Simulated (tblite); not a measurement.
## C₄H₆F₄S: molecular dynamics (part 1 of 3)

System: C₄H₆F₄S.
Method: GFN2-xTB Langevin dynamics, gas phase (tblite 0.8.0).

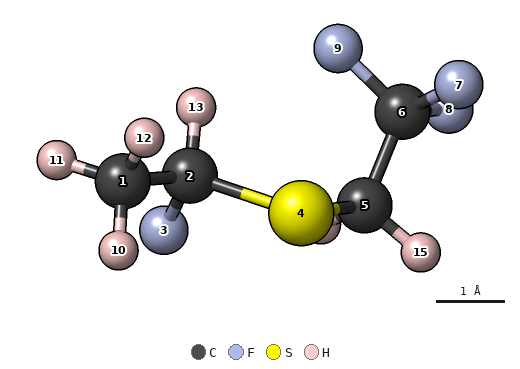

The structure as given in the input (ball-and-stick view, seen at a tilt; atoms are numbered from 1 in the order of the input). Bond lengths as drawn: C–C 1.51 to 1.52 Å, C–F 1.34 to 1.37 Å, C–H 1.09 Å and C–S 1.82 to 1.84 Å.

### Summary

- outcome: finished
- mean temperature over the second half: 697 K
- trajectory: 41 frames kept, 1000 fs
- hardware: 1 CPU thread, shared host
- wall time: 10 s
- peak memory: 0.18 GiB

### Input file
```
{"job": {"kind": "md", "xc": "GFN2-xTB", "basis": "xTB", "temperature": 600, "steps": 2000, "every": 50}, "charge": 0, "multiplicity": 1}
C     -2.542742     0.146961     0.582762
C     -1.188509     0.304170    -0.070121
F     -1.318958     0.388445    -1.432910
S     -0.142514    -1.158172     0.323671
C      1.343723    -0.745598    -0.644037
C      2.309578     0.142441     0.116674
F      2.752201    -0.414324     1.247155
F      3.393184     0.417248    -0.629369
F      1.774854     1.325929     0.453558
H     -3.023991    -0.758561     0.220578
H     -3.166806     1.003664     0.337995
H     -2.422251     0.081245     1.659894
H     -0.664940     1.210221     0.250913
H      1.045382    -0.250457    -1.568540
H      1.847375    -1.685222    -0.870132
```

The first line tells a small driver script what to run in tblite; the rest is the geometry in Å.

Command:
```bash
OMP_NUM_THREADS=1 python <driver script> task.json out
```

### The program's output
```
t/fs     T/K      E/eV
    0.0   478.5   -919.89068
   25.0   221.8   -919.37456
   50.0   265.1   -919.11199
   75.0   321.0   -919.35448
  100.0   520.4   -919.46102
  125.0   561.1   -919.38445
  150.0   390.0   -919.25177
  175.0   435.6   -919.07909
  200.0   471.5   -919.11485
  225.0   457.5   -919.22579
  250.0   466.3   -919.12669
  275.0   504.1   -919.06010
  300.0   415.9   -918.80657
  325.0   275.5   -918.50581
  350.0   675.1   -919.06211
  375.0   603.1   -918.90866
  400.0   694.7   -918.71163
  425.0   493.9   -918.80519
  450.0   558.0   -918.94835
  475.0   465.9   -918.62795
  500.0   726.5   -919.10436
  525.0   587.8   -918.87410
  550.0   684.2   -918.81493
  575.0   716.1   -918.93035
  600.0   825.9   -918.77401
  625.0   647.5   -918.52191
  650.0   737.5   -919.06509
  675.0   725.2   -918.95491
  700.0   692.8   -918.59722
  725.0   702.8   -918.50352
  750.0   787.1   -918.20846
  775.0   940.5   -919.06378
  800.0   829.1   -919.03046
  825.0   526.0   -918.47784
  850.0   741.3   -918.84826
  875.0   597.6   -918.77328
  900.0   702.0   -918.98332
  925.0   568.4   -918.76303
  950.0   410.1   -918.50669
  975.0   694.7   -919.09116
 1000.0   797.7   -919.23807
```

### Trajectory as extended XYZ (Å, eV, eV/Å), 41 frames, from step=0 to step=40
```
15
Properties=species:S:1:pos:R:3:forces:R:3 step=0 time_fs=0.0 energy=-919.89068 temperature=478.5
C    -2.5427    0.1470    0.5828    0.0010  -0.0006  -0.0008
C    -1.1885    0.3042   -0.0701    0.0008  -0.0004  -0.0027
F    -1.3190    0.3884   -1.4329   -0.0006  -0.0026   0.0032
S    -0.1425   -1.1582    0.3237    0.0021  -0.0004  -0.0030
C     1.3437   -0.7456   -0.6440   -0.0028   0.0008   0.0010
C     2.3096    0.1424    0.1167   -0.0036   0.0037  -0.0007
F     2.7522   -0.4143    1.2472   -0.0015  -0.0039  -0.0071
F     3.3932    0.4172   -0.6294    0.0007  -0.0013   0.0053
F     1.7749    1.3259    0.4536    0.0037   0.0059   0.0024
H    -3.0240   -0.7586    0.2206    0.0001   0.0038   0.0016
H    -3.1668    1.0037    0.3380    0.0006  -0.0043   0.0023
H    -2.4223    0.0812    1.6599   -0.0001   0.0018  -0.0034
H    -0.6649    1.2102    0.2509    0.0020  -0.0019  -0.0009
H     1.0454   -0.2505   -1.5685   -0.0006  -0.0031   0.0001
H     1.8474   -1.6852   -0.8701   -0.0017   0.0024   0.0027
15
Properties=species:S:1:pos:R:3:forces:R:3 step=1 time_fs=25.0 energy=-919.37456 temperature=221.8
C    -2.6306   -0.0335    0.4994   -0.5395   0.3236  -1.4658
C    -1.2420    0.3057   -0.0697    0.1937   0.5437   0.7769
F    -1.2661    0.5585   -1.4251    0.1228  -0.5654   0.7366
S    -0.0903   -1.1201    0.4478   -0.2955   0.5465  -1.1888
C     1.3243   -0.7911   -0.7057   -0.2263   2.5313   1.0436
C     2.3062    0.1280    0.0725    0.1948  -0.3308   0.0646
F     2.6126   -0.4926    1.2530    0.0757   0.9209  -0.7936
F     3.4903    0.4064   -0.5646   -0.9648  -0.5799   0.4529
F     1.7717    1.3343    0.3145    0.1459  -0.3518   0.3073
H    -2.9136   -1.0772    0.3547    0.4265  -0.0034  -0.0298
H    -3.4773    0.5340    0.0380    0.9928  -0.0743   0.0220
H    -2.6557    0.1972    1.5262    0.1492   0.1191   1.1985
H    -0.7374    1.2137    0.4094   -0.8779  -0.8547  -0.5858
H     0.9764   -0.1970   -1.5777    0.2222  -0.9573   0.2796
H     1.8478   -1.6912   -0.8067    0.3802  -1.2674  -0.8182
15
Properties=species:S:1:pos:R:3:forces:R:3 step=2 time_fs=50.0 energy=-919.11199 temperature=265.1
C    -2.6690   -0.1374    0.3996   -1.9102  -0.3587   0.9188
C    -1.2886    0.3144    0.0187   -0.0863   0.6205  -0.7019
F    -1.3194    0.6135   -1.3294    0.3380  -0.1018   0.1730
S    -0.1042   -0.9754    0.4175   -0.3720  -2.4220   0.5412
C     1.2722   -0.8368   -0.7067    1.9549   0.9987   0.0828
C     2.2240    0.0820    0.0585    0.7358  -0.7081   0.6450
F     2.5037   -0.3871    1.2821    0.2409  -0.3784   0.2928
F     3.4224    0.3677   -0.4759   -0.0049  -0.3416  -0.5284
F     1.6497    1.2303    0.2588   -0.7328   1.8216   0.1731
H    -2.9318   -1.1667    0.0248    0.6772   0.9706   0.2363
H    -3.4608    0.5317   -0.0168    0.8316  -0.2500   0.0971
H    -2.8743   -0.1469    1.5027    0.6152  -0.0098  -0.8931
H    -0.8071    1.1552    0.5300   -0.9160   0.5716  -0.0762
H     1.0407   -0.1710   -1.5433   -0.2637  -0.9811  -0.5593
H     1.8603   -1.7787   -0.8369   -1.1075   0.5684  -0.4013
15
Properties=species:S:1:pos:R:3:forces:R:3 step=3 time_fs=75.0 energy=-919.35448 temperature=321.0
C    -2.7528   -0.1540    0.3389   -1.3525  -1.2091   1.2278
C    -1.4285    0.4317    0.0491    1.3045   0.0320  -0.8911
F    -1.2963    0.6972   -1.2905   -0.0878   0.4586   0.0976
S    -0.2498   -0.9817    0.3693    0.1567  -0.8431  -0.0595
C     1.2296   -0.8289   -0.7258    0.9219  -0.0007   0.6650
C     2.1491    0.0775    0.0886   -0.0811  -0.0954   0.4956
F     2.3780   -0.3860    1.3505    0.0022   0.3683  -0.8532
F     3.3611    0.3185   -0.4535   -0.5411  -0.0780   0.1551
F     1.5033    1.2535    0.2089    0.6192   0.2130   0.2466
H    -2.9392   -1.0468   -0.3175    0.1243   1.0325   0.3543
H    -3.6256    0.5348    0.3140    0.8031  -0.3344  -0.1723
H    -2.6825   -0.5844    1.3756   -0.2355   0.4524  -0.7536
H    -1.0621    1.3055    0.6280   -0.4780  -0.3065  -0.3545
H     1.0488   -0.2519   -1.6429   -0.2342  -0.7183   0.0373
H     1.7384   -1.8337   -0.8204   -0.9218   1.0287  -0.1953
15
Properties=species:S:1:pos:R:3:forces:R:3 step=4 time_fs=100.0 energy=-919.46102 temperature=520.4
C    -2.8668   -0.0179    0.3101    0.9626  -0.8614   0.5844
C    -1.4533    0.4594    0.0160    0.1511  -0.4470  -0.8931
F    -1.2670    0.8469   -1.3264   -0.3568  -0.2761   1.2103
S    -0.4458   -1.0687    0.3122    0.7655   0.2844  -0.4069
C     1.1464   -0.8310   -0.6094    0.7901   0.0832   0.6988
C     2.0984    0.1192    0.1058   -1.6148   0.5143   1.2211
F     2.3128   -0.3233    1.3583    0.1013   0.0505   0.1961
F     3.2787    0.3364   -0.4059    0.7365  -0.2113  -0.8362
F     1.5265    1.3411    0.2367    0.0802   0.0706   0.0752
H    -3.2450   -0.6826   -0.4264   -0.1755  -0.2013  -1.1370
H    -3.5048    0.7906    0.4643   -1.0988   1.2787   0.1133
H    -2.8889   -0.6615    1.1975    0.3608   0.4194   0.2057
H    -1.1471    1.3053    0.6441    0.1426  -0.2145  -0.1905
H     1.0363   -0.4541   -1.6168   -0.3526  -0.3229  -0.2513
H     1.6877   -1.7777   -0.4956   -0.4922  -0.1665  -0.5899
15
Properties=species:S:1:pos:R:3:forces:R:3 step=5 time_fs=125.0 energy=-919.38445 temperature=561.1
C    -2.8883    0.1853    0.3215    0.1088  -0.4120   1.0628
C    -1.4361    0.4121   -0.0504   -0.5440   0.0127   0.7238
F    -1.3676    0.9569   -1.3030    0.2874  -0.5520   0.0726
S    -0.5465   -1.1974    0.2085   -0.7022   0.2077   0.3035
C     1.0580   -0.8536   -0.4990   -0.1240   2.3660   0.3031
C     2.0179    0.1381    0.2265   -1.8027   1.0280  -0.3228
F     2.2224   -0.1906    1.4670    0.7176  -0.6822   1.1354
F     3.1291    0.2543   -0.4550    1.0436  -0.3876  -0.2665
F     1.5983    1.4644    0.3390   -0.4118  -1.0065  -0.4547
H    -3.3598   -0.4295   -0.3886   -0.5304  -0.6307  -1.1946
H    -3.4295    1.0909    0.4322   -0.2804   1.0587  -0.3059
H    -3.0692   -0.3252    1.2725    0.7519  -0.0509   0.0387
H    -0.9914    1.1281    0.6341    0.3328   0.2388   0.0565
H     0.8079   -0.3549   -1.4232    0.3616  -0.2188  -0.7525
H     1.5274   -1.7912   -0.5604    0.7918  -0.9713  -0.3995
15
Properties=species:S:1:pos:R:3:forces:R:3 step=6 time_fs=150.0 energy=-919.25177 temperature=390.0
C    -2.9734    0.2670    0.3064   -0.4736   0.9831  -0.3476
C    -1.4731    0.3926   -0.0129   -1.5598   0.5094   1.1004
F    -1.3766    0.8841   -1.2522    0.2275   0.2132  -1.4913
S    -0.6580   -1.2292    0.0697    0.6227   0.5703   0.1478
C     0.9871   -0.6623   -0.5529   -0.3633  -1.2903   1.8297
C     1.9279    0.1691    0.3313   -0.5424   0.1439  -0.5831
F     2.1762   -0.1005    1.6155   -0.1183  -0.6307  -0.5028
F     3.0763    0.0086   -0.3787    0.3493   0.9357   0.7791
F     1.5305    1.4537    0.3630    0.4876   0.1096  -0.3536
H    -3.3770   -0.5662   -0.2476   -0.2491   0.1308  -0.6256
H    -3.5375    1.2407    0.1378    0.8887  -1.1542  -0.4644
H    -3.2393    0.0483    1.3073    0.5200  -0.3030   1.2662
H    -1.0169    1.1781    0.5981    0.3112  -0.3673   0.4583
H     0.8255   -0.0928   -1.4487    0.1641  -0.0771  -0.4922
H     1.5378   -1.6131   -0.6160   -0.2645   0.2268  -0.7210
15
Properties=species:S:1:pos:R:3:forces:R:3 step=7 time_fs=175.0 energy=-919.07909 temperature=435.6
C    -3.0600    0.3032    0.1924   -1.8218   0.1530   1.2886
C    -1.5463    0.3534    0.0155   -1.1978   1.8070   0.7802
F    -1.3526    0.8270   -1.2367    0.2102   0.7038  -1.0116
S    -0.6800   -1.2120    0.0383   -0.2246  -0.9115   1.2751
C     0.9211   -0.6382   -0.4916    0.4655  -0.1649  -1.9752
C     1.8930    0.1446    0.3670    0.3695   0.6766   0.2923
F     2.1625   -0.1136    1.6581   -1.1637  -0.2332  -0.0858
F     3.1383    0.0029   -0.1494   -0.4145   0.6147  -0.6170
F     1.4792    1.4508    0.3220    0.8175  -0.5334   0.1902
H    -3.5512   -0.3608   -0.5233    0.3584   0.3333  -0.3114
H    -3.5721    1.3347    0.1687    1.1807  -1.3471  -0.3995
H    -3.4328   -0.1036    1.1654    0.9335   0.2124  -0.4150
H    -1.1511    1.1694    0.7072    0.0597  -1.1163  -0.4786
H     0.6404    0.0449   -1.3884    0.9440  -0.8824   1.1546
H     1.4700   -1.5370   -0.8845   -0.5167   0.6879   0.3130
15
Properties=species:S:1:pos:R:3:forces:R:3 step=8 time_fs=200.0 energy=-919.11485 temperature=471.5
C    -3.1578    0.1824    0.0170   -1.4784  -1.2288  -0.8165
C    -1.6716    0.3458   -0.1026    0.9619   0.9169  -0.5426
F    -1.2613    0.8648   -1.4010   -0.8667  -0.7157   1.8092
S    -0.7058   -1.2436    0.1469    0.6627   1.2192  -0.3144
C     1.0134   -0.7221   -0.4616   -1.4367  -0.6959  -2.6128
C     1.8498    0.1968    0.3806    0.1032   0.4674   0.4928
F     1.8683   -0.1785    1.7087   -0.0385   0.5977  -1.3209
F     3.1112    0.1452   -0.0700    0.1767  -0.1858   0.2510
F     1.5529    1.5290    0.3140   -0.2914  -1.1056   0.3421
H    -3.6419   -0.1906   -0.9275    0.7618   0.0637   0.6832
H    -3.6722    1.1032    0.2140    0.1571   0.7508   0.0812
H    -3.5104   -0.4964    0.8265    0.8290   0.2293  -0.5151
H    -1.3726    1.1325    0.6448    0.3313  -0.7248  -0.6818
H     0.8607   -0.3498   -1.6116    0.3720  -0.3106   2.7066
H     1.5326   -1.7022   -0.5944   -0.2440   0.7221   0.4381
15
Properties=species:S:1:pos:R:3:forces:R:3 step=9 time_fs=225.0 energy=-919.22579 temperature=457.5
C    -3.0424    0.0719   -0.3084   -3.1858  -1.0549  -0.7080
C    -1.6363    0.3431   -0.2782    2.6763   1.1243   0.3848
F    -1.2142    0.7499   -1.5195    0.2088  -0.1169  -0.0873
S    -0.6674   -1.1710    0.2335    0.3470   0.7242  -0.6209
C     0.9660   -0.6929   -0.4656   -0.3043  -1.7717  -2.8164
C     1.8304    0.1587    0.3603   -1.6778   2.3505   0.5645
F     1.5900   -0.1315    1.6299    0.7289  -0.0967   0.8632
F     3.0904    0.1393    0.0681    1.3852  -0.6219  -0.0626
F     1.5315    1.5276    0.2836   -0.1972  -0.8797  -0.1297
H    -3.4356   -0.0690   -1.3465    0.6507  -0.1740   0.5840
H    -3.6700    0.8499    0.0704   -0.1297   0.8004   0.4515
H    -3.3100   -0.8165    0.2616    0.1168  -0.1509  -0.0292
H    -1.3009    1.1698    0.4093   -0.3233  -0.5867  -0.3566
H     0.9077   -0.3915   -1.5736   -0.2803   0.1769   1.5837
H     1.4668   -1.6787   -0.5670   -0.0153   0.2771   0.3789
15
Properties=species:S:1:pos:R:3:forces:R:3 step=10 time_fs=250.0 energy=-919.12669 temperature=466.3
C    -3.1088   -0.1284   -0.5723   -0.4035  -0.0336   0.5225
C    -1.6912    0.3038   -0.4212    1.2580   0.7838   1.5037
F    -1.1718    0.6746   -1.5924    0.1042   0.1614  -1.5898
S    -0.6209   -1.0767    0.2572   -0.3530  -0.8025  -0.5032
C     0.9337   -0.6308   -0.5584    0.0595  -0.6937   0.5409
C     1.7109    0.1818    0.4050    0.4241   1.4755   0.2798
F     1.4847   -0.0992    1.6764   -0.1284  -0.1931   0.5031
F     3.0387    0.0514    0.2604    0.0451   0.2620  -0.3015
F     1.3983    1.5082    0.2764    0.4091  -0.3335   0.0401
H    -3.3549   -0.1831   -1.5905   -0.0158   0.0729  -1.6956
H    -3.8810    0.4718   -0.1465   -0.0727   0.8862   0.6468
H    -3.2953   -1.1115   -0.2154    0.2480  -0.9542   0.6406
H    -1.3567    1.1627    0.2283   -1.1910  -0.4690  -0.0107
H     0.7524   -0.1761   -1.4875   -0.5159   1.3073  -0.9717
H     1.5795   -1.4166   -0.8814    0.1324  -1.4694   0.3952
15
Properties=species:S:1:pos:R:3:forces:R:3 step=11 time_fs=275.0 energy=-919.06010 temperature=504.1
C    -3.1205   -0.3112   -0.6426   -0.6921   0.6916   0.4426
C    -1.7116    0.3048   -0.5094    0.0299  -1.5056  -0.2575
F    -1.2124    0.7365   -1.6962   -0.1855  -0.1694  -0.5271
S    -0.6426   -1.0673    0.1390   -0.4672  -1.0874   0.1232
C     0.9835   -0.6920   -0.5290   -0.1867  -0.0669   0.4614
C     1.6538    0.2176    0.4817    1.2390  -1.1154  -0.0803
F     1.3487   -0.1166    1.7634    0.1364   0.5267  -0.8538
F     3.0290   -0.0200    0.4077   -1.0795   0.8987   0.0638
F     1.3729    1.4895    0.2773    0.3809   0.2436   0.3470
H    -3.4146   -0.3549   -1.6734    0.1923   0.1440  -0.6986
H    -3.8216    0.3813   -0.1668    0.0014  -0.1341   0.0517
H    -3.3684   -1.3273   -0.2667    1.0586   0.7204   0.1812
H    -1.5572    1.1424    0.1394   -0.4792   0.4802   0.6922
H     0.8072   -0.4057   -1.5351   -0.1233   1.5906  -0.7543
H     1.6323   -1.5147   -0.7460    0.1748  -1.2171   0.8085
15
Properties=species:S:1:pos:R:3:forces:R:3 step=12 time_fs=300.0 energy=-918.80657 temperature=415.9
C    -3.0999   -0.3774   -0.7223   -0.5417  -0.6963  -0.3937
C    -1.7232    0.3205   -0.5797   -0.6583  -5.0785  -3.2251
F    -1.3318    0.7769   -1.7927    0.3355  -0.0974  -0.4287
S    -0.6249   -1.0575    0.0630   -0.7239  -0.3180  -0.4417
C     1.0688   -0.8144   -0.4467    1.1959  -0.5420  -2.2688
C     1.7325    0.1286    0.5483    0.1832  -0.0602  -0.7210
F     1.2708   -0.0797    1.7532   -0.0120  -0.3929   1.3149
F     3.0626    0.0296    0.5777    0.3710  -0.2682   0.0070
F     1.4925    1.4298    0.3296   -0.2249   0.1716  -0.5832
H    -3.2762   -0.7988   -1.7753    0.5210   0.9519   1.3677
H    -3.8305    0.4015   -0.4940   -0.2345  -0.3919  -0.1967
H    -3.2856   -1.2833   -0.0597    0.6225   1.3804  -0.4711
H    -1.6476    1.0736    0.0354    0.0554   3.9085   3.4731
H     1.3051   -0.5204   -1.5428   -0.9209   0.3244   1.5438
H     1.4514   -1.8799   -0.5257    0.0317   1.1087   1.0235
```

Hardware used: one thread of Intel Xeon 6975P-C. The machine was shared with other jobs.
